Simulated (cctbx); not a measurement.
# Structure factors of SiO₂: free atoms against the crystal

SiO₂ (space group P4₂/mnm, No. 136), with a = 4.248 Å and c = 2.707 Å. Static structure factors of the conventional cell, from a PBE density from GPAW (a 550 eV cutoff and 5 × 5 × 7 k-points), are set against those of free spherical atoms at the same places. The cell and the atoms were relaxed with PBE first.

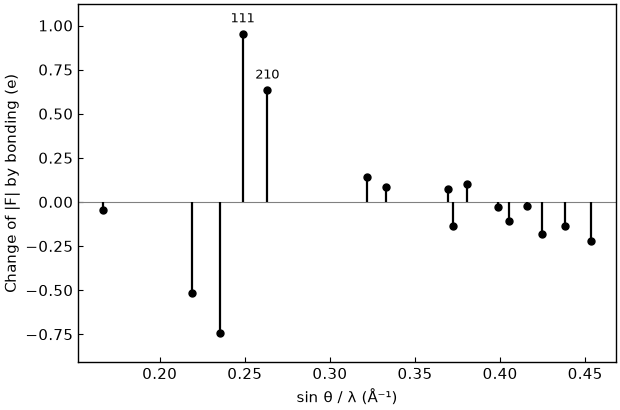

Among the reflections shown the largest change is on 111: |F| goes from 16.86 to 17.82 e, a change of +5.7 %. Past 0.32 Å⁻¹ no reflection shown changes by more than 0.23 e. Bonding rearranges the outer electrons, which are spread out and therefore scatter to small angles alone.

| reflection | d (Å) | free atoms (e) | crystal (e) | change (e) |
| --- | --- | --- | --- | --- |
| 110 | 3.004 | 23.81 | 23.77 | −0.048 |
| 101 | 2.283 | 11.32 | 10.81 | −0.515 |
| 200 | 2.124 | 3.03 | 2.29 | −0.743 |
| 111 | 2.011 | 16.86 | 17.82 | 0.954 |
| 210 | 1.900 | 11.26 | 11.89 | 0.635 |
| 211 | 1.555 | 19.99 | 20.13 | 0.139 |
| 220 | 1.502 | 24.11 | 24.20 | 0.086 |
| 002 | 1.353 | 28.13 | 28.20 | 0.072 |

Unless a measurement is named, the values are calculated.

Measured cost of this study's runs, whether or not they are used above (SiO2), on shared hosts:

| program | run | level | atoms | k-mesh | cutoff | hardware | wall time |
| --- | --- | --- | --- | --- | --- | --- | --- |
| GPAW | SCF and density | PBE | 6 | 7×5×5 | 550 eV | 8 MPI ranks of Arm Neoverse N1 | 13 s |
| cctbx | structure factors | – | – | – | – | 1 thread of Arm Neoverse N1 | 0.52 s |

Each time is that of one step. Some steps read the files of earlier runs, which need not all be listed here.
